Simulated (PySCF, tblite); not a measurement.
**C₅H₉AlBrCl: geometry, infrared bands and NMR shifts**

What infrared bands and NMR shifts should C₅H₉AlBrCl (`C[C@H](C1CC1)[Al]([Cl])[Br]`) show?

Computed with tblite 0.8.0 and PySCF 2.14.0, with density-fitted response routines of our own, on a single molecule in the gas phase. Atoms are numbered from 0 throughout.

### 1 Starting geometry

17 atoms, charge 0, multiplicity 1; geometry from: force field or distance geometry start.

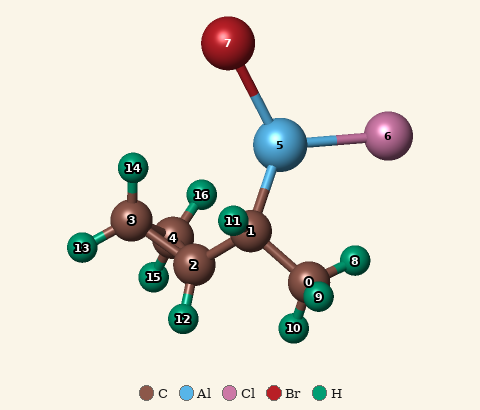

As it starts; carbon brown, aluminium blue, chlorine pink, bromine red, hydrogen teal, atoms numbered.

### 2 Optimising the geometry with GFN2-xTB

What the job is given:

```
{"job": {"kind": "relax", "xc": "GFN2-xTB", "basis": "xTB"}, "charge": 0, "multiplicity": 1}
C      1.402900    -1.465300    -0.238800
C      0.521400    -0.423200     0.461400
C     -0.840500    -0.553300    -0.128500
C     -1.857500     0.424200     0.452800
C     -1.403500     0.582000    -0.954000
Al     1.284300     1.393700     0.293700
Cl     3.222300     1.612700    -0.795100
Br     0.914600     2.912400     2.091700
H      2.261400    -0.951700    -0.747500
H      1.735300    -2.206700     0.486900
H      0.791100    -1.964400    -1.029600
H      0.458000    -0.686500     1.549400
H     -1.255000    -1.539900    -0.380700
H     -2.884400     0.013500     0.587900
H     -1.503700     1.132600     1.256900
H     -2.086900     0.256200    -1.769200
H     -0.766900     1.475700    -1.147300
```

Command:

```bash
OMP_NUM_THREADS=1 python probes_run.py task.json out
```

This one command runs all jobs of the session in turn.

The log of the run:

```text
step      E/eV     max force
  0    -682.23516    2.421
  1    -682.54194    1.735
  2    -682.78354    0.893
  3    -682.83643    0.747
  4    -682.88883    0.739
  5    -682.91244    0.536
  6    -682.93995    0.571
  7    -682.95381    0.530
  8    -682.96719    0.241
  9    -682.97335    0.191
 10    -682.97888    0.196
 11    -682.98369    0.237
 12    -682.98830    0.155
 13    -682.99187    0.151
 14    -682.99461    0.153
 15    -682.99682    0.153
 16    -682.99876    0.112
 17    -683.00047    0.101
 18    -683.00199    0.095
 19    -683.00337    0.101
 20    -683.00460    0.099
 21    -683.00581    0.108
 22    -683.00718    0.088
 23    -683.00889    0.122
 24    -683.01086    0.139
 25    -683.01271    0.118
 26    -683.01441    0.111
 27    -683.01634    0.109
 28    -683.01878    0.144
 29    -683.02124    0.109
 30    -683.02289    0.081
 31    -683.02372    0.061
 32    -683.02420    0.053
 33    -683.02465    0.044
 34    -683.02504    0.040
 35    -683.02535    0.040
 36    -683.02563    0.040
 37    -683.02593    0.041
 38    -683.02626    0.043
 39    -683.02655    0.039
 40    -683.02677    0.040
 41    -683.02698    0.041
 42    -683.02724    0.039
 43    -683.02760    0.057
 44    -683.02806    0.069
 45    -683.02859    0.064
 46    -683.02922    0.065
 47    -683.03005    0.081
 48    -683.03124    0.094
 49    -683.03288    0.115
 50    -683.03501    0.128
 51    -683.03767    0.156
 52    -683.04111    0.182
 53    -683.04561    0.186
 54    -683.02651    0.785
 55    -683.05312    0.184
 56    -683.05664    0.144
 57    -683.05894    0.524
 58    -683.06646    0.128
 59    -683.06942    0.134
 60    -683.06626    0.661
 61    -683.08207    0.111
 62    -683.08656    0.132
 63    -683.08614    0.497
 64    -683.09595    0.131
 65    -683.09907    0.131
 66    -683.10537    0.273
 67    -683.11054    0.131
 68    -683.11461    0.128
 69    -683.12137    0.142
 70    -683.12460    0.134
 71    -683.12682    0.116
 72    -683.12824    0.081
 73    -683.12968    0.086
 74    -683.13094    0.086
 75    -683.13225    0.065
 76    -683.13321    0.065
 77    -683.13398    0.063
 78    -683.13480    0.062
 79    -683.13590    0.069
 80    -683.13700    0.071
 81    -683.13768    0.044
 82    -683.13802    0.050
 83    -683.13829    0.042
 84    -683.13859    0.029
 85    -683.13882    0.025
 86    -683.13893    0.029
 87    -683.13900    0.023
 88    -683.13908    0.017
 89    -683.13916    0.016
 90    -683.13921    0.017
 91    -683.13923    0.011
 92    -683.13926    0.013
 93    -683.13930    0.017
 94    -683.13936    0.020
 95    -683.13942    0.021
 96    -683.13947    0.016
 97    -683.13951    0.016
 98    -683.13954    0.012
 99    -683.13957    0.017
100    -683.13961    0.019
101    -683.13967    0.015
102    -683.13973    0.018
103    -683.13979    0.014
104    -683.13983    0.016
105    -683.13988    0.016
106    -683.13993    0.017
107    -683.13999    0.020
108    -683.14007    0.021
109    -683.14017    0.021
110    -683.14030    0.024
111    -683.14043    0.025
112    -683.14053    0.018
113    -683.14057    0.018
114    -683.14060    0.015
115    -683.14064    0.013
116    -683.14067    0.011
117    -683.14069    0.009
```

Relaxation path: (not every step is listed)

| step | energy from step 0 (eV) | largest force (eV/Å) |
| --- | --- | --- |
| 0 | 0.0000 | 2.4207 |
| 1 | -0.3068 | 1.7351 |
| 2 | -0.5484 | 0.8928 |
| 3 | -0.6013 | 0.7474 |
| 4 | -0.6537 | 0.7389 |
| 5 | -0.6773 | 0.5361 |
| 6 | -0.7048 | 0.5713 |
| 7 | -0.7187 | 0.5304 |
| 8 | -0.7320 | 0.2412 |
| 18 | -0.7668 | 0.0947 |
| 28 | -0.7836 | 0.1440 |
| 38 | -0.7911 | 0.0434 |
| 48 | -0.7961 | 0.0937 |
| 58 | -0.8313 | 0.1284 |
| 68 | -0.8795 | 0.1283 |
| 78 | -0.8996 | 0.0615 |
| 88 | -0.9039 | 0.0169 |
| 98 | -0.9044 | 0.0117 |
| 108 | -0.9049 | 0.0207 |
| 112 | -0.9054 | 0.0185 |
| 113 | -0.9054 | 0.0176 |
| 114 | -0.9054 | 0.0151 |
| 115 | -0.9055 | 0.0128 |
| 116 | -0.9055 | 0.0106 |
| 117 | -0.9055 | 0.0095 |

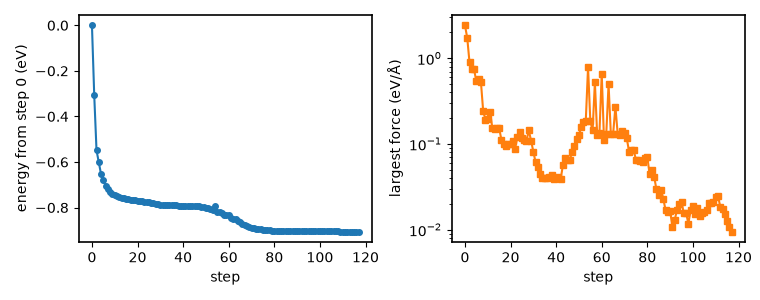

Energy and force, step by step.

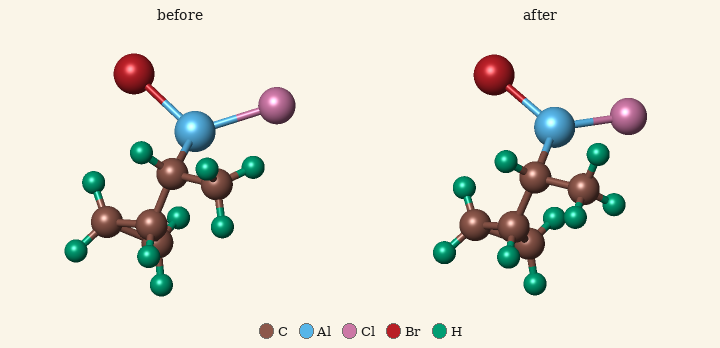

The geometry before (left) and after (right).

Close pairs (by a distance rule), those that changed most:

| bond | before (Å) | after (Å) | change (Å) |
| --- | --- | --- | --- |
| Al5–Cl6 | 2.234 | 2.030 | -0.204 |
| Al5–Br7 | 2.382 | 2.271 | -0.111 |
| C3–H14 | 1.129 | 1.083 | -0.046 |
| C1–Al5 | 1.978 | 2.022 | +0.044 |
| C3–H13 | 1.114 | 1.079 | -0.035 |
| C4–H15 | 1.113 | 1.079 | -0.034 |
| C0–H8 | 1.122 | 1.090 | -0.032 |
| C2–C3 | 1.526 | 1.496 | -0.030 |

The end geometry stands in the next job.

### 3 Infrared spectrum with GFN2-xTB

What the job is given:

```
{"job": {"kind": "ir", "xc": "GFN2-xTB", "basis": "xTB"}, "charge": 0, "multiplicity": 1}
C      1.389838    -1.492495    -0.285039
C      0.495820    -0.560323     0.551689
C     -0.900413    -0.514542    -0.044260
C     -1.853319     0.565731     0.360136
C     -1.258278     0.565561    -1.014833
Al     1.346705     1.273057     0.594484
Cl     2.736324     1.862922    -0.762559
Br     0.906530     2.693254     2.311689
H      1.520207    -1.095769    -1.292019
H      2.375743    -1.592526     0.169631
H      0.948331    -2.486065    -0.367033
H      0.403009    -0.999592     1.558301
H     -1.327224    -1.495177    -0.232598
H     -2.900654     0.326237     0.464343
H     -1.509805     1.308851     1.068896
H     -1.890586     0.344153    -1.860564
H     -0.489226     1.308751    -1.230175
```

The log of the run:

```text
mode    cm-1     km/mol
  1       8.6      0.15
  2      58.6      0.50
  3      80.5      4.02
  4      95.5      1.80
  5     107.1      7.94
  6     182.6     33.45
  7     197.6      7.47
  8     209.8      1.47
  9     238.2      7.34
 10     340.8      5.06
 11     419.7     16.30
 12     474.2     29.45
 13     554.3     45.20
 14     623.6    128.51
 15     780.2      0.63
 16     827.1      4.21
 17     850.5      3.92
 18     956.0      5.87
 19     965.0     21.32
 20     997.9      4.52
 21    1023.1      1.79
 22    1049.6      0.36
 23    1062.1      0.94
 24    1075.6      1.93
 25    1087.7      0.34
 26    1127.6      0.16
 27    1137.6      0.77
 28    1194.4      2.71
 29    1245.6      5.18
 30    1274.0      1.83
 31    1365.8      2.77
 32    1408.2      2.48
 33    1423.3      0.46
 34    1480.6      9.05
 35    1489.3      3.07
 36    1498.8      6.87
 37    2836.5     38.01
 38    2932.2    116.30
 39    2991.1     50.02
 40    2994.0     24.79
 41    3004.0     17.94
 42    3006.3     56.50
 43    3050.4     28.56
 44    3091.1     13.96
 45    3101.1     58.43
```

The strongest bands and the atoms that carry them (share of the mass-weighted mode):

| cm⁻¹ | km/mol | atoms |
| --- | --- | --- |
| 183 | 33.5 | Al5 67 %, C3 12 % |
| 554 | 45.2 | Al5 51 %, C1 18 %, Cl6 13 % |
| 624 | 128.5 | Al5 52 %, C1 20 %, Cl6 16 % |
| 2836 | 38.0 | H11 93 % |
| 2932 | 116.3 | H16 92 % |
| 2991 | 50.0 | H10 67 %, H9 12 %, H8 11 % |
| 3006 | 56.5 | H12 81 % |
| 3101 | 58.4 | H15 46 %, H13 43 % |

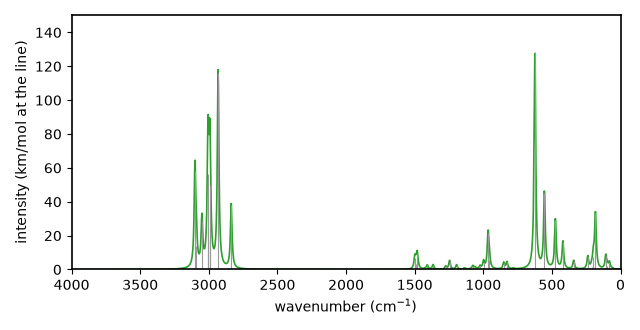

The infrared spectrum from these modes, unscaled. Lines are broadened to a width of 14 cm⁻¹ (Lorentzian).

### 4 Nuclear shieldings: PBE0/pcSseg-1

Settings changed since step 3:

```diff
@@ -1,2 +1,2 @@
-{"job": {"kind": "ir", "xc": "GFN2-xTB", "basis": "xTB"}, "charge": 0, "multiplicity": 1}
+{"job": {"kind": "nmr", "xc": "PBE0", "basis": "pcSseg-1"}, "charge": 0, "multiplicity": 1}
 C      1.389838    -1.492495    -0.285039
```

Method: GIAO PBE0/pcSseg-1 NMR shielding, non-relativistic, gas phase.

The log of the run:

```text
coarse grid: 68152 points
cycle   1  E = -3471.6499151237  dE = -3.107e-01  |g| = 8.039e-01  |ddm| = 3.792e+00
cycle   2  E = -3471.6433923684  dE =  6.523e-03  |g| = 5.911e-01  |ddm| = 1.056e+00
cycle   3  E = -3471.7121881860  dE = -6.880e-02  |g| = 1.652e-01  |ddm| = 7.263e-01
cycle   4  E = -3471.7189681305  dE = -6.780e-03  |g| = 3.978e-02  |ddm| = 1.959e-01
cycle   5  E = -3471.7192975122  dE = -3.294e-04  |g| = 1.201e-02  |ddm| = 4.811e-02
cycle   6  E = -3471.7193310785  dE = -3.357e-05  |g| = 1.358e-03  |ddm| = 1.195e-02
cycle   7  E = -3471.7193313463  dE = -2.678e-07  |g| = 5.895e-04  |ddm| = 1.876e-03
final grid: 141104 points
cycle   8  E = -3471.7192769904  dE = -5.873e-08  |g| = 7.874e-04  |ddm| = 2.516e-03
cycle   9  E = -3471.7192769114  dE =  7.902e-08  |g| = 1.006e-03  |ddm| = 1.758e-03
cycle  10  E = -3471.7192771203  dE = -2.090e-07  |g| = 4.679e-05  |ddm| = 9.549e-04
cycle  11  E = -3471.7192771208  dE = -4.911e-10  |g| = 1.110e-05  |ddm| = 5.853e-05
converged SCF energy = -3471.7192771208

GIAO shielding tensors (ppm)
atom      isotropic    diamagn.    paramagn.     s11        s22        s33       span
  0 C      166.584     246.993     -80.409    152.595    163.220    183.936     31.341
  1 C      143.089     248.432    -105.344    111.609    154.032    163.624     52.016
  2 C      168.177     249.354     -81.177    136.319    150.881    217.331     81.013
  3 C      180.778     255.286     -74.509    148.010    175.525    218.798     70.788
  4 C      172.051     254.428     -82.377    125.890    173.344    216.918     91.028
  5 Al     357.280     795.372    -438.092    326.425    333.950    411.464     85.039
  6 Cl     885.094    1148.854    -263.760    726.266    940.902    988.116    261.850
  7 Br    2499.814    3125.168    -625.354   2140.020   2499.301   2860.120    720.099
  8 H       30.142      30.803      -0.661     26.355     29.760     34.311      7.956
  9 H       30.476      29.194       1.282     25.661     28.392     37.374     11.712
 10 H       30.334      29.756       0.578     25.583     27.776     37.643     12.060
 11 H       29.428      31.518      -2.090     26.161     28.123     33.998      7.837
 12 H       31.046      32.570      -1.523     24.106     28.232     40.801     16.695
 13 H       31.135      31.013       0.122     24.594     26.456     42.355     17.761
 14 H       31.023      32.521      -1.498     22.217     29.397     41.453     19.236
 15 H       30.733      31.103      -0.370     24.640     25.946     41.614     16.974
 16 H       32.441      33.034      -0.593     25.832     31.538     39.953     14.121
```

It took 1.8 min on 1 thread of Arm Neoverse N1, shared host; peak memory 0.98 GiB.

Shifts follow as δ = σ(reference) − σ, with reference shieldings (ppm) from runs at the same level and on the same kind of geometry: ¹H TMS 31.72, ¹³C TMS 186.9, ²⁷Al AlH4- 490.0, ³⁵Cl HCl 950, ⁷⁹Br HBr 2622. The references are single molecules in the gas phase. Shifts against hydride references such as AlH4− lie on their own scale. Atoms listed in one row are averaged.

| atoms | environment | σ (ppm) | δ (ppm) |
| --- | --- | --- | --- |
| C1 | sp3 CH bonded to Al | 143.1 | 43.8 |
| C0 | methyl carbon | 166.6 | 20.3 |
| C2 | three-membered-ring carbon | 168.2 | 18.7 |
| C4 | three-membered-ring carbon | 172.1 | 14.9 |
| C3 | three-membered-ring carbon | 180.8 | 6.1 |
| H11 | hydrogen on an sp3 CH bonded to Al | 29.43 | 2.29 |
| H8, H9, H10 | hydrogen on a methyl carbon | 30.32 | 1.40 |
| H15 | hydrogen on a three-membered-ring carbon | 30.73 | 0.98 |
| H14 | hydrogen on a three-membered-ring carbon | 31.02 | 0.69 |
| H12 | hydrogen on a three-membered-ring carbon | 31.05 | 0.67 |
| H13 | hydrogen on a three-membered-ring carbon | 31.14 | 0.58 |
| H16 | hydrogen on a three-membered-ring carbon | 32.44 | -0.72 |
| Al5 | aluminium bonded to C, Br, Cl | 357.3 | 132.7 |
| Cl6 | chlorine bonded to Al | 885 | 65 |
| Br7 | bromine bonded to Al | 2500 | 122 |

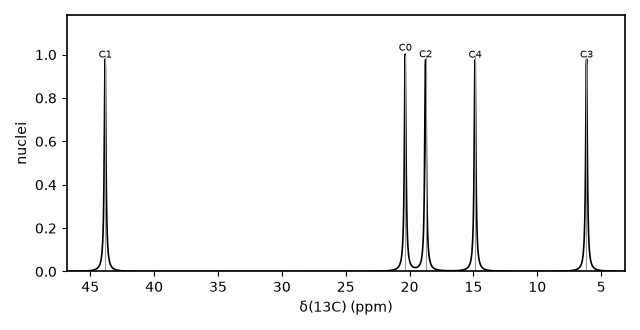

¹³C lines at the computed shifts, without couplings. Lines are broadened to a width of 0.15 ppm (Lorentzian).

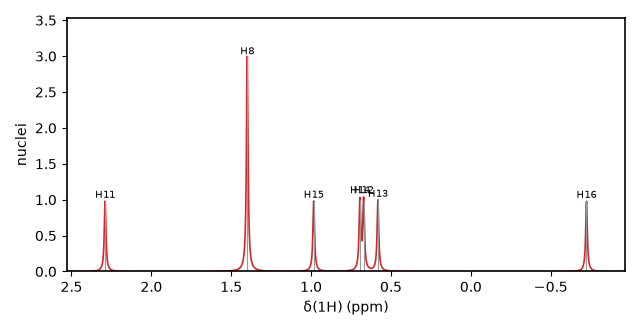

¹H lines at the computed shifts, without couplings. Lines are broadened to a width of 0.01 ppm (Lorentzian).

Charges from the same density, by scheme (e):

| atoms | Mulliken | IAO | Hirshfeld | ESP fit |
| --- | --- | --- | --- | --- |
| C0 | -0.23 | -0.41 | -0.13 | -0.31 |
| C1 | -0.53 | -0.42 | -0.14 | 0.21 |
| C2 | -0.23 | -0.12 | -0.04 | -0.31 |
| C3 | -0.20 | -0.30 | -0.09 | -0.27 |
| C4 | -0.23 | -0.29 | -0.09 | -0.27 |
| Al5 | 0.96 | 0.85 | 0.48 | 0.49 |
| Cl6 | -0.32 | -0.32 | -0.17 | -0.23 |
| Br7 | -0.38 | -0.28 | -0.17 | -0.23 |

IAO charges:

C0 -0.41; C1 -0.42; C2 -0.12; C3 -0.30; C4 -0.29; Al5 0.85; Cl6 -0.32; Br7 -0.28; H8 0.14; H9 0.14; H10 0.14; H11 0.15; H12 0.14; H13 0.15; H14 0.15; H15 0.16; H16 0.12

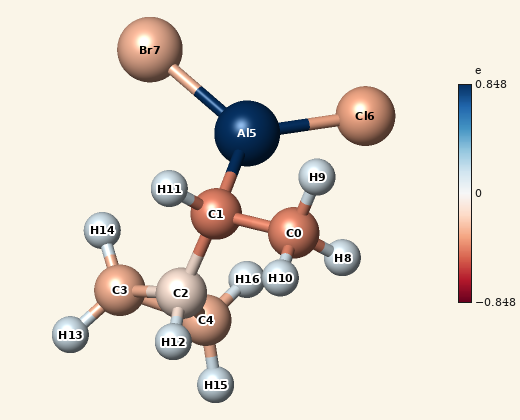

IAO charges, as colours on the atoms.

Mayer bond orders: C0–C1 1.02, C1–C2 1.01, C2–C3 0.95, C3–C4 0.97, C1–Al5 0.84, Al5–Cl6 1.04, Al5–Br7 0.97, C4–C2 0.94.

Ring of atoms C2, C3, C4: NICS(0) -43.5, NICS(1) -9.0, NICS(1)zz -26.0 ppm (means of both faces).

In rings of three or four atoms NICS is ruled by the nearby σ bonds, so it says little on aromaticity.

Orbitals, density, ELF and potential are computed afterwards from the orbital file.

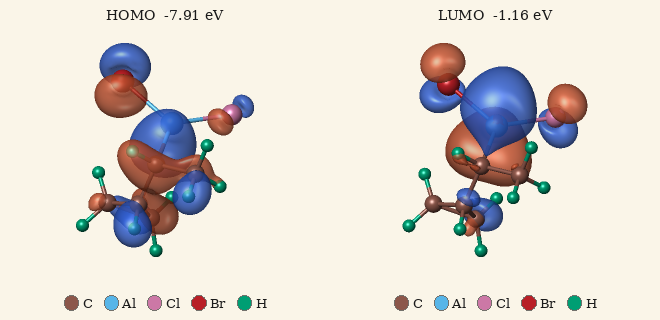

Frontier orbitals at PBE0/pcSseg-1; each surface holds 70 % of the orbital's density, blue and red mark the sign.

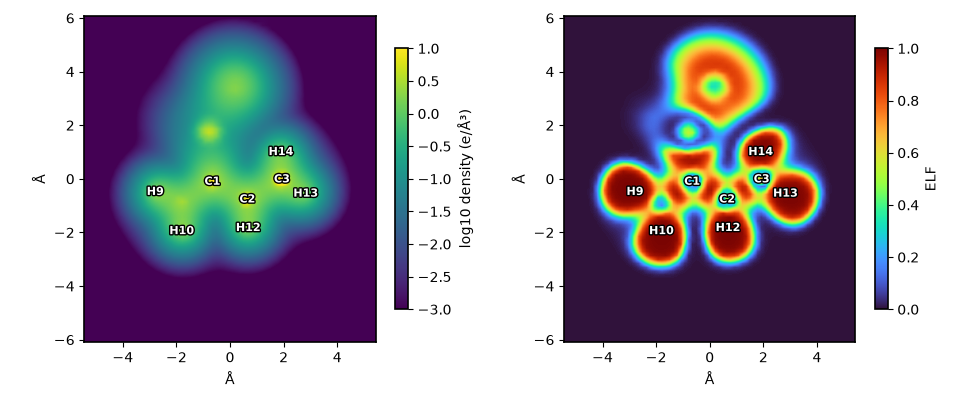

Density (left) and ELF (right) in a plane through or near 8 of the atoms.

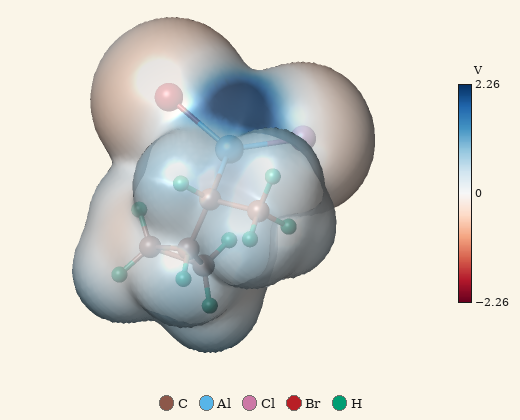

Electrostatic potential on the surface of density 0.002 e/bohr³; red is low, blue high. It runs from -0.56 V near Br7 to 2.26 V near Al5.

### 5 Results

| quantity | value |
| --- | --- |
| strongest single infrared mode (GFN2-xTB) | 624 cm⁻¹, 129 km/mol |
| zero-point energy (GFN2-xTB) | 79.9 kcal/mol |
| ¹³C shifts against TMS (PBE0/pcSseg-1) | 43.8, 20.3, 18.7, 14.9, 6.1 ppm |
| ¹H shifts against TMS (PBE0/pcSseg-1, means over atoms taken as alike) | 2.29, 1.40, 0.98, 0.69, 0.67, 0.58, -0.72 ppm |
| ²⁷Al shifts against AlH4- (PBE0/pcSseg-1) | 132.7 ppm |
| ³⁵Cl shifts against HCl (PBE0/pcSseg-1) | 65 ppm |
| ⁷⁹Br shifts against HBr (PBE0/pcSseg-1) | 122 ppm |
| surface potential, least and greatest | -0.56 V and 2.26 V |

Relaxing lowered the energy by 0.906 eV in 117 steps; the close pair that moved most is Al5–Cl6, from 2.234 to 2.030 Å. All 45 modes are real, so the xTB geometry is a minimum. The strongest single mode, at 624 cm⁻¹, moves mainly Al5. GFN2-xTB is a fitted tight-binding method: band positions and strengths are rough. Its intensities can rank the bands wrongly. At PBE0/pcSseg-1: The largest span, 720 ppm, is at Br7, where the paramagnetic term is -625 ppm. At PBE0/pcSseg-1, counted by nearest atom on the grid, the HOMO lies on C1 28 %; Br7 18 %, the LUMO on Al5 47 %; H16 14 %. Spin-orbit coupling is left out, which matters for shieldings and couplings at and beside the heavy atoms.
